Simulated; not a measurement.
**Geometry relaxation of CCl2NSi**

CCl2NSi, multiplicity 2, computed with HF/STO-3G, UHF.

The geometry comes from this level: PBE0-D4/def2-TZVP. Figures and captions count atoms from 1; the log counts them from 0 in places.

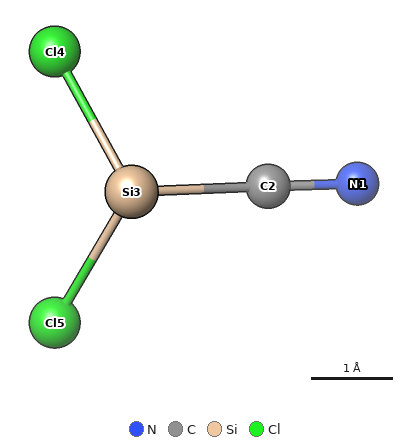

Fig. 1: The input geometry (ball-and-stick view, seen on its broad side; atoms are numbered from 1 in the order of the input).

### Summary

```tsv
quantity	value
outcome	converged
total energy	−1285.974439 hartree
basis functions	37
largest force	0.000 eV/Å
⟨S²⟩	1.076
SCF solution under orbital rotations	stable
HOMO (either spin)	−9.11 eV
LUMO (either spin)	2.17 eV
dipole moment	2.91 D
hardware	1 thread of Arm Neoverse V2, 112 GiB of memory available, shared host
wall time	7.5 s
peak memory	0.11 GiB
```

### Notes

⟨S²⟩ is 1.08 against 0.75 for a pure state: the solution is spin-contaminated.

### Input file
```yaml
basis:
  gaussian:
    orbitals: STO-3G
crystal:
  periodic: [false, false, false]
  atoms:
    - {symbol: N, position_ang: [1.201600, -1.321300, 1.493500]}
    - {symbol: C, position_ang: [0.679800, -0.711000, 0.665600]}
    - {symbol: Si, position_ang: [-0.019800, 0.182100, -0.779800]}
    - {symbol: Cl, position_ang: [-1.952900, -0.397300, -0.997900]}
    - {symbol: Cl, position_ang: [0.141100, 2.173800, -0.422800]}
magnetization:
  spin_polarized: true
  initial_magnetization: 1
hamiltonian:
  xc: hf
relax:
  f_tol: 0.002
output:
  orbitals: {seedname: orbitals}
```

Launch command:
```bash
dft run molecule.yaml --threads 1 --pin off --max-ram 3480MiB --events-out events.jsonl --progress --plain --runs-dir runs
```

### Output
```
The last accepted step is kept in runs//last_step.txt (removed where the run ends without a failure and the disk answers)
Functional definition: HF
  name "HF"
  exchange = exact_x
  correlation = 0
480 factors; integrals over basis functions are off by at most 6.1e-6 eV
mean field evaluation 1: about -34987.6223 eV, gradient 2.7e1 eV
mean field evaluation 2: about -34987.6477 eV, gradient 2.7e1 eV
mean field evaluation 4: about -34992.9008 eV, gradient 2.4e0 eV
mean field evaluation 8: about -34993.0049 eV, gradient 1.9e-1 eV
mean field evaluation 16: about -34993.0267 eV, gradient 2.3e-2 eV
mean field evaluation 32: about -34992.9900 eV, gradient 5.7e-1 eV
mean field -34993.02677279 eV, -1285.9700147744 hartree, gradient 2.5e-5 eV, S^2 0.862802; 0 other end points of the search recorded, 0 dependent functions left out
the calculation of the forces begins
reference -34993.02677279 eV, -1285.9700147744 hartree; 31, 30 occupied and 6, 7 virtual orbitals, 480 factors
relax step   1: F+E_penalty+E_count = -34993.02677279 eV  Δ(F+E_penalty+E_count) = +0.000e0 eV  max|allowed force component| = 2.082e0 eV/Å  Δτ_max = 0.0000 Å  (110 SCF iters, accepted)
these checks for a lower state are left out or cut short: starts, cluster_reference, orbital_swaps, neighbouring_geometries, increment
480 factors; integrals over basis functions are off by at most 6.3e-6 eV
mean field evaluation 64: about -34993.1216 eV, gradient 2.2e-5 eV
mean field -34993.12155273 eV, -1285.9734978732 hartree, gradient 2.2e-5 eV, S^2 0.981794; 0 other end points of the search recorded, 0 dependent functions left out
the calculation of the forces begins
reference -34993.12155273 eV, -1285.9734978732 hartree; 31, 30 occupied and 6, 7 virtual orbitals, 480 factors
relax step   2: F+E_penalty+E_count = -34993.12155273 eV  Δ(F+E_penalty+E_count) = -9.478e-2 eV  max|allowed force component| = 8.214e-1 eV/Å  Δτ_max = 0.0698 Å  (53 SCF iters, accepted)
these checks for a lower state are left out or cut short: starts, cluster_reference, orbital_swaps, neighbouring_geometries, increment
480 factors; integrals over basis functions are off by at most 6.3e-6 eV
mean field -34993.14519130 eV, -1285.9743665747 hartree, gradient 2.6e-5 eV, S^2 1.036060; 0 other end points of the search recorded, 0 dependent functions left out
the calculation of the forces begins
reference -34993.14519130 eV, -1285.9743665747 hartree; 31, 30 occupied and 6, 7 virtual orbitals, 480 factors
relax step   3: F+E_penalty+E_count = -34993.14519130 eV  Δ(F+E_penalty+E_count) = -2.364e-2 eV  max|allowed force component| = 2.943e-1 eV/Å  Δτ_max = 0.0253 Å  (39 SCF iters, accepted)
these checks for a lower state are left out or cut short: starts, cluster_reference, orbital_swaps, neighbouring_geometries, increment
480 factors; integrals over basis functions are off by at most 6.4e-6 eV
mean field -34993.14685457 eV, -1285.9744276988 hartree, gradient 1.9e-5 eV, S^2 1.064180; 0 other end points of the search recorded, 0 dependent functions left out
the calculation of the forces begins
reference -34993.14685457 eV, -1285.9744276988 hartree; 31, 30 occupied and 6, 7 virtual orbitals, 480 factors
relax step   4: F+E_penalty+E_count = -34993.14685457 eV  Δ(F+E_penalty+E_count) = -1.663e-3 eV  max|allowed force component| = 3.002e-2 eV/Å  Δτ_max = 0.0067 Å  (42 SCF iters, accepted)
these checks for a lower state are left out or cut short: starts, cluster_reference, orbital_swaps, neighbouring_geometries, increment
480 factors; integrals over basis functions are off by at most 6.4e-6 eV
mean field -34993.14698005 eV, -1285.9744323098 hartree, gradient 1.9e-5 eV, S^2 1.069448; 0 other end points of the search recorded, 0 dependent functions left out
the calculation of the forces begins
reference -34993.14698005 eV, -1285.9744323098 hartree; 31, 30 occupied and 6, 7 virtual orbitals, 480 factors
relax step   5: F+E_penalty+E_count = -34993.14698005 eV  Δ(F+E_penalty+E_count) = -1.255e-4 eV  max|allowed force component| = 2.289e-2 eV/Å  Δτ_max = 0.0034 Å  (42 SCF iters, accepted)
these checks for a lower state are left out or cut short: starts, cluster_reference, orbital_swaps, neighbouring_geometries, increment
480 factors; integrals over basis functions are off by at most 6.4e-6 eV
mean field -34993.14709216 eV, -1285.9744364300 hartree, gradient 1.9e-5 eV, S^2 1.068355; 0 other end points of the search recorded, 0 dependent functions left out
the calculation of the forces begins
reference -34993.14709216 eV, -1285.9744364300 hartree; 31, 30 occupied and 6, 7 virtual orbitals, 480 factors
relax step   6: F+E_penalty+E_count = -34993.14709216 eV  Δ(F+E_penalty+E_count) = -1.121e-4 eV  max|allowed force component| = 2.511e-2 eV/Å  Δτ_max = 0.0039 Å  (41 SCF iters, accepted)
these checks for a lower state are left out or cut short: starts, cluster_reference, orbital_swaps, neighbouring_geometries, increment
480 factors; integrals over basis functions are off by at most 6.4e-6 eV
mean field evaluation 96: about -34993.1472 eV, gradient 3.6e-4 eV
mean field -34993.14715114 eV, -1285.9744385974 hartree, gradient 1.9e-5 eV, S^2 1.074138; 0 other end points of the search recorded, 0 dependent functions left out
the calculation of the forces begins
reference -34993.14715114 eV, -1285.9744385974 hartree; 31, 30 occupied and 6, 7 virtual orbitals, 480 factors
relax step   7: F+E_penalty+E_count = -34993.14715114 eV  Δ(F+E_penalty+E_count) = -5.898e-5 eV  max|allowed force component| = 7.133e-3 eV/Å  Δτ_max = 0.0034 Å  (42 SCF iters, accepted)
these checks for a lower state are left out or cut short: starts, cluster_reference, orbital_swaps, neighbouring_geometries, increment
480 factors; integrals over basis functions are off by at most 6.4e-6 eV
mean field -34993.14715436 eV, -1285.9744387158 hartree, gradient 1.9e-5 eV, S^2 1.075535; 0 other end points of the search recorded, 0 dependent functions left out
the calculation of the forces begins
reference -34993.14715436 eV, -1285.9744387158 hartree; 31, 30 occupied and 6, 7 virtual orbitals, 480 factors
relax step   8: F+E_penalty+E_count = -34993.14715436 eV  Δ(F+E_penalty+E_count) = -3.221e-6 eV  max|allowed force component| = 3.392e-4 eV/Å  Δτ_max = 0.0009 Å  (42 SCF iters, accepted)
```

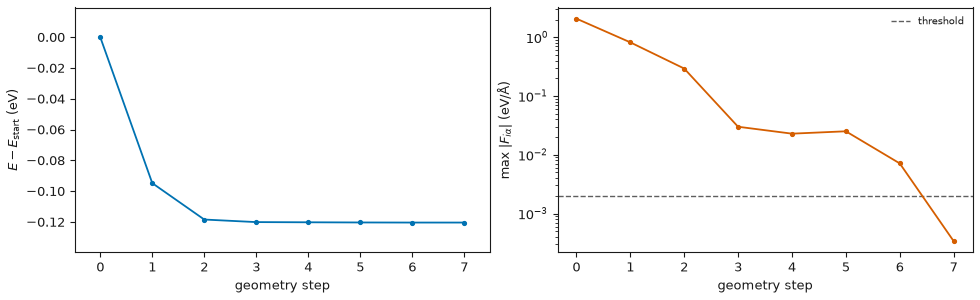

Fig. 2: Progress of the relaxation, step by step (the first geometry is step 0 here and step 1 in the log).

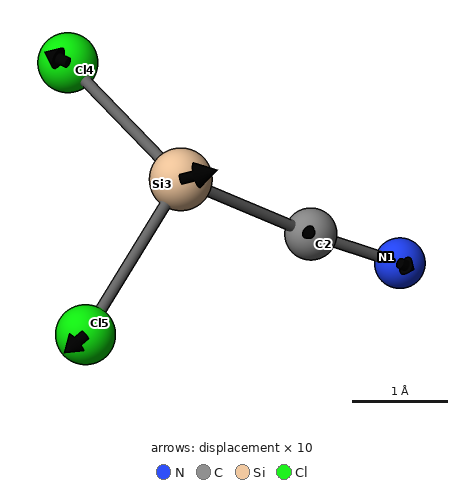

Fig. 3: The starting structure with the displacements as black arrows, magnified 10 times (ball-and-stick view, seen at a tilt). The two geometries are laid on each other by the best rigid fit. The energy falls by 0.120 eV in 7 geometry steps. The largest force component goes from 2.1 to 0.00034 eV/Å. Si3 moves most after the best rigid fit: 0.043 Å. By element the largest moves are Si 0.043 Å, Cl 0.031 Å, N 0.022 Å, C 0.012 Å. Distances before and after: Si3–Cl4 2.030 → 2.083 Å, N1–C2 1.153 → 1.186 Å, C2–Si3 1.837 → 1.807 Å. Among the angles that change: Cl4–Si3–Cl5 112.0° → 109.5°. (Atoms are counted from 1 in the order of the input.)

```
480 factors; integrals over basis functions are off by at most 6.4e-6 eV
mean field -34993.14715436 eV, -1285.9744387158 hartree, gradient 1.9e-5 eV, S^2 1.075535; 1 other end points of the search recorded, 0 dependent functions left out
the calculation of the forces begins
reference -34993.14715436 eV, -1285.9744387158 hartree; 31, 30 occupied and 6, 7 virtual orbitals, 480 factors
Total energy: -34993.14715436 eV, -1285.9744387158 hartree
Atom 0 at     1.209516    -1.331511     1.510655 Å, force     0.000009    -0.000030     0.000081 eV/Å
Atom 1 at     0.677655    -0.706701     0.653992 Å, force    -0.000070     0.000142    -0.000340 eV/Å
Atom 2 at     0.013417     0.156723    -0.787360 Å, force     0.000075    -0.000133     0.000302 eV/Å
Atom 3 at    -1.983858    -0.395695    -1.000060 Å, force    -0.000008     0.000011    -0.000023 eV/Å
Atom 4 at     0.133070     2.203485    -0.418626 Å, force    -0.000007     0.000011    -0.000021 eV/Å
Dipole moment:     0.301033    -0.131454    -0.508385 e Å
```

### Trajectory as extended XYZ (Å, eV, eV/Å), 8 frames, from step=1 to step=8
```
5
Properties=species:S:1:pos:R:3:forces:R:3 step=1 energy=-34993.02677
N     1.2016   -1.3213    1.4935    0.9663  -1.1487   1.6170
C     0.6798   -0.7110    0.6656   -1.2115   1.4523  -2.0818
Si   -0.0198    0.1821   -0.7798    1.6089  -1.3714   0.2755
Cl   -1.9529   -0.3973   -0.9979   -1.3828  -0.3265  -0.0978
Cl    0.1411    2.1738   -0.4228    0.0191   1.3944   0.2871
5
Properties=species:S:1:pos:R:3:forces:R:3 step=2 energy=-34993.12155
N     1.1974   -1.3234    1.5183    0.2902  -0.3533   0.5229
C     0.6907   -0.7168    0.6517   -0.3745   0.4886  -0.8214
Si    0.0319    0.1470   -0.8110   -0.5297   0.3350   0.4309
Cl   -1.9985   -0.3960   -0.9922    0.5968   0.1207   0.0134
Cl    0.1284    2.2155   -0.4081    0.0171  -0.5910  -0.1458
5
Properties=species:S:1:pos:R:3:forces:R:3 step=3 energy=-34993.14519
N     1.2018   -1.3261    1.5145    0.1163  -0.1335   0.1735
C     0.6848   -0.7114    0.6491   -0.1757   0.2088  -0.2943
Si    0.0150    0.1572   -0.7951   -0.0425   0.0040   0.1372
Cl   -1.9872   -0.3999   -0.9964    0.1147   0.0387   0.0094
Cl    0.1355    2.2065   -0.4134   -0.0129  -0.1180  -0.0257
5
Properties=species:S:1:pos:R:3:forces:R:3 step=4 energy=-34993.14685
N     1.2023   -1.3264    1.5139    0.0280  -0.0261   0.0149
C     0.6823   -0.7088    0.6468   -0.0284   0.0257  -0.0119
Si    0.0151    0.1565   -0.7925    0.0191  -0.0177   0.0099
Cl   -1.9822   -0.3956   -0.9952   -0.0264  -0.0119  -0.0112
Cl    0.1323    2.2007   -0.4144    0.0078   0.0300  -0.0018
5
Properties=species:S:1:pos:R:3:forces:R:3 step=5 energy=-34993.14698
N     1.2044   -1.3280    1.5136    0.0134  -0.0085  -0.0106
C     0.6818   -0.7088    0.6482   -0.0229   0.0144   0.0184
Si    0.0133    0.1574   -0.7898    0.0181  -0.0124  -0.0104
Cl   -1.9837   -0.3972   -0.9975   -0.0058   0.0013   0.0009
Cl    0.1340    2.2029   -0.4159   -0.0028   0.0051   0.0017
5
Properties=species:S:1:pos:R:3:forces:R:3 step=6 energy=-34993.14709
N     1.2062   -1.3290    1.5118    0.0197  -0.0205   0.0202
C     0.6794   -0.7075    0.6509   -0.0222   0.0237  -0.0251
Si    0.0136    0.1571   -0.7897    0.0092  -0.0099   0.0107
Cl   -1.9835   -0.3971   -0.9980   -0.0043   0.0021  -0.0032
Cl    0.1340    2.2028   -0.4164   -0.0023   0.0046  -0.0026
5
Properties=species:S:1:pos:R:3:forces:R:3 step=7 energy=-34993.14715
N     1.2088   -1.3310    1.5108    0.0037  -0.0040   0.0044
C     0.6779   -0.7068    0.6534   -0.0039   0.0048  -0.0071
Si    0.0135    0.1568   -0.7880    0.0010  -0.0020   0.0051
Cl   -1.9838   -0.3962   -0.9996    0.0003   0.0014  -0.0010
Cl    0.1334    2.2034   -0.4181   -0.0010  -0.0002  -0.0013
5
Properties=species:S:1:pos:R:3:forces:R:3 step=8 energy=-34993.14715
N     1.2095   -1.3315    1.5107    0.0000   0.0000   0.0001
C     0.6777   -0.7067    0.6540   -0.0001   0.0001  -0.0003
Si    0.0134    0.1567   -0.7874    0.0001  -0.0001   0.0003
Cl   -1.9839   -0.3957   -1.0001    0.0000   0.0000   0.0000
Cl    0.1331    2.2035   -0.4186    0.0000   0.0000   0.0000
```

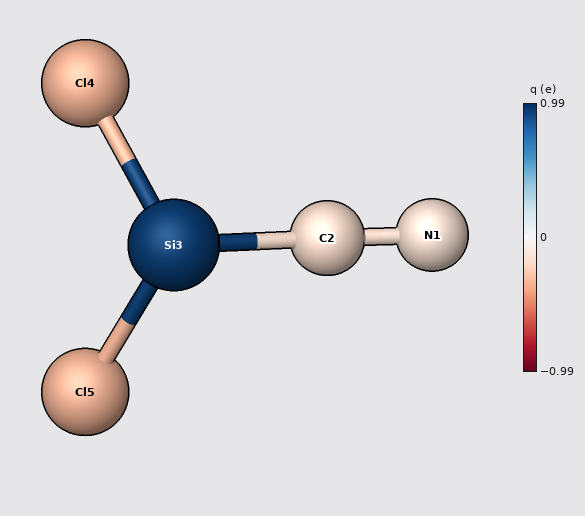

Fig. 4: Mulliken charges, as the colour of each atom (ball-and-stick view, seen on its broad side; atoms are numbered from 1 in the order of the input). By element: N −0.13, C −0.16, Si +0.94 and Cl −0.33 e.
